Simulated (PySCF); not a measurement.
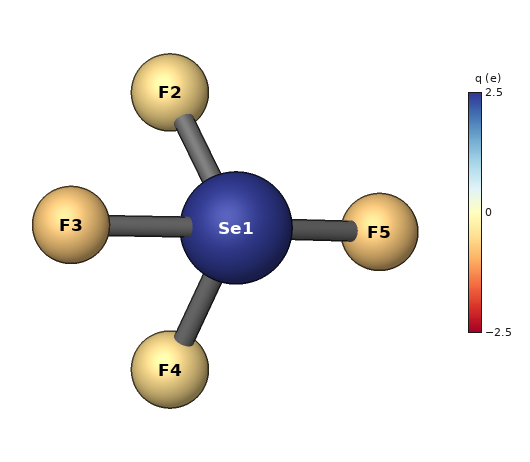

Atoms are coloured by their atomic polar tensor charges. The geometry was computed by an optimisation with PBE0/def2-TZVP. Properties computed with RKS-based PBE0, Se def2-TZVP, F def2-TZVP; non-relativistic; density fitting (PySCF 2.14.0).

List the atomic polar tensor charges.

```csv
atom,value (e)
Se1,2.44
F2,−0.52
F3,−0.70
F4,−0.52
F5,−0.70
```

The PySCF run behind this (5 atoms in its input) took 72 s (wall time) on 4 threads of Arm Neoverse V1. The host was shared with other jobs.
